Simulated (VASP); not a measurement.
Geometry relaxation, with input and output: WC₆O₆ (part 1 of 2)

System: WC₆O₆ (13 atoms in the cell).
Method: Kohn-Sham DFT of a periodic cell, rev-vdW-DF2, VASP PAW PBE potentials, recommended (VASP 6.6.1).

The run did not end well.

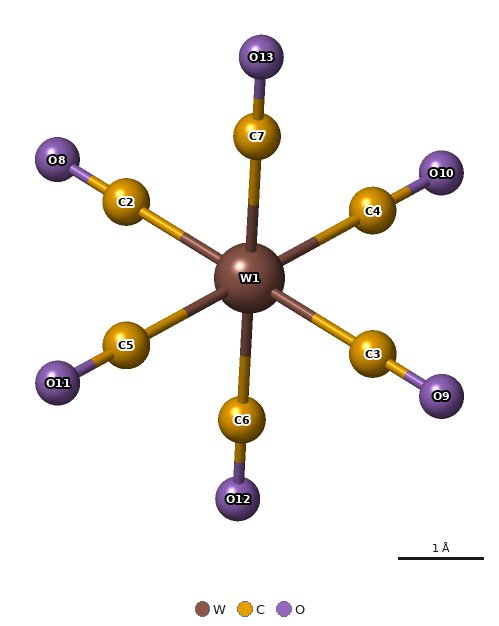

**Figure 1.** The structure as given in the input (ball-and-stick view of the molecule without its box, seen at a tilt; atoms are numbered from 1 in the order of the input).

INCAR
```
SYSTEM = WC6O6
PREC = Accurate ; ENCUT = 520
EDIFF = 1E-7 ; ISMEAR = 0
SIGMA = 0.01 ; LREAL = .FALSE.
LASPH = .TRUE. ; NELM = 60
ALGO = Fast ; ISIF = 2
LWAVE = .FALSE. ; LCHARG = .FALSE.
GGA = MK ; LUSE_VDW = .TRUE.
AGGAC = 0.0 ; PARAM1 = 0.1234
PARAM2 = 0.711357 ; ZAB_VDW = -1.8867
IBRION = 2 ; NSW = 60
EDIFFG = -0.01
```

KPOINTS
```
Automatic mesh
0
G
  1 1 1
  0 0 0
```

POSCAR
```
WC6O6
1.0
   15.0000000000      0.0000000000      0.0000000000
    0.0000000000     15.3000000000      0.0000000000
    0.0000000000      0.0000000000     15.6000000000
W C O
1 6 6
Direct
    0.5000000000      0.5000000000      0.5000000000
    0.6373333300      0.5000000000      0.5000000000
    0.3626666700      0.5000000000      0.5000000000
    0.5000000000      0.6346405200      0.5000000000
    0.5000000000      0.3653594800      0.5000000000
    0.5000000000      0.5000000000      0.6320512800
    0.5000000000      0.5000000000      0.3679487200
    0.7140000000      0.5000000000      0.5000000000
    0.2860000000      0.5000000000      0.5000000000
    0.5000000000      0.7098039200      0.5000000000
    0.5000000000      0.2901960800      0.5000000000
    0.5000000000      0.5000000000      0.7057692300
    0.5000000000      0.5000000000      0.2942307700
```

Machine: 4 threads of Intel Xeon @ 2.90GHz (Ice Lake), 64 GiB of memory available, shared host.

Command:
```bash
cat potpaw_PBE.64/W_sv/POTCAR potpaw_PBE.64/C/POTCAR potpaw_PBE.64/O/POTCAR > POTCAR
mpirun -np 4 vasp_gam > vasp.out
```

OSZICAR
```
N       E                     dE             d eps       ncg     rms          rms(c)
DAV:   1     0.754224617132E+03    0.75422E+03   -0.25521E+04   120   0.108E+03
DAV:   2     0.240881665935E+03   -0.51334E+03   -0.50078E+03   144   0.197E+02
DAV:   3    -0.452510922487E+02   -0.28613E+03   -0.28457E+03   112   0.130E+02
DAV:   4    -0.918418689134E+02   -0.46591E+02   -0.46465E+02    96   0.614E+01
DAV:   5    -0.949371404362E+02   -0.30953E+01   -0.30910E+01   128   0.123E+01    0.373E+01
RMM:   6    -0.899565474326E+02    0.49806E+01   -0.22886E+01    96   0.191E+01    0.158E+01
RMM:   7    -0.891596185874E+02    0.79693E+00   -0.30405E+00    97   0.723E+00    0.716E+00
RMM:   8    -0.891686016196E+02   -0.89830E-02   -0.22427E+00    96   0.508E+00    0.184E+00
RMM:   9    -0.890685252794E+02    0.10008E+00   -0.29913E-01    96   0.234E+00    0.697E-01
RMM:  10    -0.891097386907E+02   -0.41213E-01   -0.54667E-01   100   0.230E+00    0.153E+00
RMM:  11    -0.890673491114E+02    0.42390E-01   -0.76225E-02    97   0.112E+00    0.570E-01
RMM:  12    -0.890679363337E+02   -0.58722E-03   -0.45930E-02   103   0.623E-01    0.228E-01
RMM:  13    -0.890708500322E+02   -0.29137E-02   -0.13818E-02   117   0.316E-01    0.835E-02
RMM:  14    -0.890735048758E+02   -0.26548E-02   -0.48656E-03   108   0.234E-01    0.117E-01
RMM:  15    -0.890747697025E+02   -0.12648E-02   -0.70245E-04    91   0.122E-01    0.864E-02
RMM:  16    -0.890761528362E+02   -0.13831E-02   -0.49903E-03   114   0.213E-01    0.855E-02
RMM:  17    -0.890764982422E+02   -0.34541E-03   -0.31392E-04    92   0.818E-02    0.409E-02
RMM:  18    -0.890766399642E+02   -0.14172E-03   -0.22210E-04   102   0.479E-02    0.207E-02
RMM:  19    -0.890769377078E+02   -0.29774E-03   -0.22588E-04   109   0.386E-02    0.106E-02
RMM:  20    -0.890771635024E+02   -0.22579E-03   -0.38098E-05   104   0.236E-02    0.961E-03
RMM:  21    -0.890773892541E+02   -0.22575E-03   -0.25865E-05    88   0.177E-02    0.383E-03
RMM:  22    -0.890774769681E+02   -0.87714E-04   -0.17049E-05    86   0.114E-02    0.242E-03
RMM:  23    -0.890775219433E+02   -0.44975E-04   -0.50517E-06    82   0.776E-03    0.171E-03
RMM:  24    -0.890775420994E+02   -0.20156E-04   -0.34633E-06    86   0.564E-03    0.109E-03
RMM:  25    -0.890775507512E+02   -0.86518E-05   -0.86138E-07    68   0.345E-03    0.454E-04
RMM:  26    -0.890775524842E+02   -0.17330E-05   -0.40500E-07    64   0.171E-03    0.294E-04
RMM:  27    -0.890775552955E+02   -0.28113E-05   -0.30117E-07    60   0.213E-03    0.181E-04
RMM:  28    -0.890775558527E+02   -0.55725E-06   -0.80253E-08    47   0.112E-03    0.780E-05
RMM:  29    -0.890775573991E+02   -0.15463E-05   -0.10543E-07    54   0.134E-03    0.147E-04
RMM:  30    -0.890775579934E+02   -0.59431E-06   -0.38314E-08    47   0.878E-04    0.757E-05
RMM:  31    -0.890775589042E+02   -0.91080E-06   -0.93578E-08    49   0.134E-03    0.146E-04
RMM:  32    -0.890775589921E+02   -0.87912E-07   -0.21404E-08    44   0.647E-04
   1 F= -.89077559E+02 E0= -.89077559E+02  d E =-.890776E+02
       N       E                     dE             d eps       ncg     rms          rms(c)
DAV:   1    -0.871909159862E+02    0.18866E+01   -0.11869E+02    96   0.595E+01    0.542E+00
RMM:   2    -0.872765720954E+02   -0.85656E-01   -0.36180E+00    91   0.923E+00    0.329E+00
RMM:   3    -0.872335922261E+02    0.42980E-01   -0.71721E-01    90   0.404E+00    0.102E+00
RMM:   4    -0.872460257283E+02   -0.12434E-01   -0.13129E-01    94   0.176E+00    0.505E-01
RMM:   5    -0.872496393602E+02   -0.36136E-02   -0.15760E-02    90   0.707E-01    0.126E-01
RMM:   6    -0.872510440240E+02   -0.14047E-02   -0.49843E-03   107   0.348E-01    0.506E-02
RMM:   7    -0.872516174572E+02   -0.57343E-03   -0.98192E-04    94   0.149E-01    0.330E-02
RMM:   8    -0.872522239177E+02   -0.60646E-03   -0.36588E-04    89   0.937E-02    0.290E-02
RMM:   9    -0.872522958523E+02   -0.71935E-04   -0.11946E-04   100   0.453E-02    0.143E-02
RMM:  10    -0.872525983575E+02   -0.30251E-03   -0.15360E-04    91   0.491E-02    0.193E-02
RMM:  11    -0.872526387054E+02   -0.40348E-04   -0.43754E-05   100   0.222E-02    0.138E-02
RMM:  12    -0.872527016055E+02   -0.62900E-04   -0.31654E-05    86   0.231E-02    0.649E-03
RMM:  13    -0.872527650484E+02   -0.63443E-04   -0.61914E-06    84   0.100E-02    0.322E-03
RMM:  14    -0.872528303503E+02   -0.65302E-04   -0.67620E-06    84   0.867E-03    0.185E-03
RMM:  15    -0.872528352199E+02   -0.48696E-05   -0.10141E-06    75   0.358E-03    0.115E-03
RMM:  16    -0.872528605662E+02   -0.25346E-04   -0.19164E-06    89   0.416E-03    0.171E-03
RMM:  17    -0.872528635245E+02   -0.29583E-05   -0.45972E-07    70   0.236E-03    0.511E-04
RMM:  18    -0.872528638638E+02   -0.33933E-06   -0.70102E-08    51   0.110E-03    0.323E-04
RMM:  19    -0.872528632201E+02    0.64369E-06   -0.28006E-07    60   0.150E-03    0.824E-04
RMM:  20    -0.872528633559E+02   -0.13574E-06   -0.23929E-08    43   0.717E-04    0.600E-04
RMM:  21    -0.872528630964E+02    0.25946E-06   -0.40668E-08    51   0.733E-04    0.183E-04
RMM:  22    -0.872528628314E+02    0.26505E-06   -0.26977E-08    35   0.529E-04    0.813E-05
RMM:  23    -0.872528620190E+02    0.81231E-06   -0.65920E-08    52   0.950E-04    0.246E-04
RMM:  24    -0.872528621030E+02   -0.83921E-07   -0.86945E-09    28   0.416E-04
   2 F= -.87252862E+02 E0= -.87252862E+02  d E =0.182470E+01
       N       E                     dE             d eps       ncg     rms          rms(c)
DAV:   1    -0.890706847591E+02   -0.18178E+01   -0.97069E+01    88   0.537E+01    0.539E+00
RMM:   2    -0.891491246331E+02   -0.78440E-01   -0.25615E+00    91   0.813E+00    0.287E+00
RMM:   3    -0.890869132824E+02    0.62211E-01   -0.48297E-01    88   0.346E+00    0.760E-01
RMM:   4    -0.890960219272E+02   -0.91086E-02   -0.12185E-01    96   0.146E+00    0.327E-01
RMM:   5    -0.890969445519E+02   -0.92262E-03   -0.90608E-03    90   0.502E-01    0.137E-01
RMM:   6    -0.890982583670E+02   -0.13138E-02   -0.18554E-03    93   0.239E-01    0.764E-02
RMM:   7    -0.890985663706E+02   -0.30800E-03   -0.83642E-04    91   0.131E-01    0.406E-02
RMM:   8    -0.890990760970E+02   -0.50973E-03   -0.22907E-04    88   0.739E-02    0.147E-02
RMM:   9    -0.890992609283E+02   -0.18483E-03   -0.10901E-04    95   0.443E-02    0.134E-02
RMM:  10    -0.890994673933E+02   -0.20646E-03   -0.15711E-04    97   0.454E-02    0.120E-02
RMM:  11    -0.890996968834E+02   -0.22949E-03   -0.50911E-05    84   0.278E-02    0.826E-03
RMM:  12    -0.890999197644E+02   -0.22288E-03   -0.15052E-05    84   0.149E-02    0.365E-03
RMM:  13    -0.891001029662E+02   -0.18320E-03   -0.28186E-05    96   0.160E-02    0.385E-03
RMM:  14    -0.891001673283E+02   -0.64362E-04   -0.88261E-06    89   0.106E-02    0.315E-03
RMM:  15    -0.891001692258E+02   -0.18975E-05   -0.17866E-06    78   0.475E-03    0.227E-03
RMM:  16    -0.891001997746E+02   -0.30549E-04   -0.53951E-06   102   0.674E-03    0.327E-03
RMM:  17    -0.891002037050E+02   -0.39304E-05   -0.19645E-06    90   0.455E-03    0.925E-04
RMM:  18    -0.891002090857E+02   -0.53807E-05   -0.35373E-07    67   0.256E-03    0.565E-04
RMM:  19    -0.891002135260E+02   -0.44403E-05   -0.38688E-07    59   0.223E-03    0.408E-04
RMM:  20    -0.891002151000E+02   -0.15740E-05   -0.16011E-07    50   0.149E-03    0.136E-04
RMM:  21    -0.891002167558E+02   -0.16558E-05   -0.20322E-07    54   0.171E-03    0.245E-04
RMM:  22    -0.891002176071E+02   -0.85123E-06   -0.12503E-07    50   0.145E-03    0.123E-04
RMM:  23    -0.891002179242E+02   -0.31712E-06   -0.43255E-08    46   0.884E-04    0.372E-05
RMM:  24    -0.891002180098E+02   -0.85645E-07   -0.10429E-08    35   0.478E-04
```

Parts of OUTCAR
```
SYSTEM = WC6O6
   PREC = Accurate
   ENCUT = 520
   EDIFF = 1E-7
   ISMEAR = 0
   LREAL = .FALSE.
   LASPH = .TRUE.
   NELM = 60
   ISIF = 2
   GGA = MK
   IBRION = 2
   NSW = 60
   EDIFFG = -0.01

 ion  position               nearest neighbor table
   1  0.500  0.500  0.500-   2 2.06   3 2.06   4 2.06   5 2.06   6 2.06   7 2.06
   2  0.637  0.500  0.500-   8 1.15   1 2.06
   3  0.363  0.500  0.500-   9 1.15   1 2.06
   4  0.500  0.635  0.500-  10 1.15   1 2.06
   5  0.500  0.365  0.500-  11 1.15   1 2.06
   6  0.500  0.500  0.632-  12 1.15   1 2.06
   7  0.500  0.500  0.368-  13 1.15   1 2.06
   8  0.714  0.500  0.500-   2 1.15
   9  0.286  0.500  0.500-   3 1.15
  10  0.500  0.710  0.500-   4 1.15
  11  0.500  0.290  0.500-   5 1.15
  12  0.500  0.500  0.706-   6 1.15
  13  0.500  0.500  0.294-   7 1.15

  LATTYP: Found a simple orthorhombic cell.
 ALAT       =    15.0000000000
 B/A-ratio  =     1.0200000000
 C/A-ratio  =     1.0400000000

  Lattice vectors:

 A1 = (  15.0000000000,   0.0000000000,   0.0000000000)
 A2 = (   0.0000000000,  15.3000000000,   0.0000000000)
 A3 = (   0.0000000000,   0.0000000000,  15.6000000000)

Analysis of symmetry for initial positions (statically):
=====================================================================
 Subroutine PRICEL returns:
 Original cell was already a primitive cell.

 Routine SETGRP: Setting up the symmetry group for a
 simple orthorhombic supercell.

 Subroutine GETGRP returns: Found  8 space group operations
 (whereof  8 operations were pure point group operations)
 out of a pool of  8 trial point group operations.

The static configuration has the point symmetry D_2h.

Analysis of symmetry for dynamics (positions and initial velocities):
=====================================================================
 Subroutine PRICEL returns:
 Original cell was already a primitive cell.

 Routine SETGRP: Setting up the symmetry group for a
 simple orthorhombic supercell.

 Subroutine GETGRP returns: Found  8 space group operations
 (whereof  8 operations were pure point group operations)
 out of a pool of  8 trial point group operations.

The dynamic configuration has the point symmetry D_2h.

 Subroutine INISYM returns: Found  8 space group operations
 (whereof  8 operations are pure point group operations),
 and found     1 'primitive' translations

----------------------------------------------------------------------------------------

                                     Primitive cell

  volume of cell :    3580.2000

  direct lattice vectors                    reciprocal lattice vectors
    15.000000000  0.000000000  0.000000000     0.066666667  0.000000000  0.000000000
     0.000000000 15.300000000  0.000000000     0.000000000  0.065359477  0.000000000
     0.000000000  0.000000000 15.600000000     0.000000000  0.000000000  0.064102564

  length of vectors
    15.000000000 15.300000000 15.600000000     0.066666667  0.065359477  0.064102564

  position of ions in fractional coordinates (direct lattice)
     0.500000000  0.500000000  0.500000000
     0.637333330  0.500000000  0.500000000
     0.362666670  0.500000000  0.500000000
     0.500000000  0.634640520  0.500000000
     0.500000000  0.365359480  0.500000000
     0.500000000  0.500000000  0.632051280
     0.500000000  0.500000000  0.367948720
     0.714000000  0.500000000  0.500000000
     0.286000000  0.500000000  0.500000000
     0.500000000  0.709803920  0.500000000
     0.500000000  0.290196080  0.500000000
     0.500000000  0.500000000  0.705769230
     0.500000000  0.500000000  0.294230770

  ion indices of the primitive-cell ions
   primitive index   ion index
                 1           1
                 2           2
                 3           3
                 4           4
                 5           5
                 6           6
                 7           7
                 8           8
                 9           9
                10          10
                11          11
                12          12
                13          13

----------------------------------------------------------------------------------------

 KPOINTS: Automatic mesh

Automatic generation of k-mesh.
 Grid dimensions read from file:
 generate k-points for:    1    1    1

 Generating k-lattice:

  Cartesian coordinates                     Fractional coordinates (reciprocal lattice)
     0.066666667  0.000000000  0.000000000     1.000000000  0.000000000  0.000000000
     0.000000000  0.065359477  0.000000000     0.000000000  1.000000000  0.000000000
     0.000000000  0.000000000  0.064102564     0.000000000  0.000000000  1.000000000

  Length of vectors
     0.066666667  0.065359477  0.064102564

  Shift w.r.t. Gamma in fractional coordinates (k-lattice)
     0.000000000  0.000000000  0.000000000

 Subroutine IBZKPT returns following result:
 ===========================================

 Found      1 irreducible k-points:

 Following reciprocal coordinates:
            Coordinates               Weight
  0.000000  0.000000  0.000000      1.000000
```

Cost: the rev-vdW-DF2 relaxation behind this (13 atoms in its input) was stopped at its time limit after 56 min of wall time on 4 MPI ranks of Intel Xeon Platinum 8375C (Ice Lake). The machine was shared with other jobs.
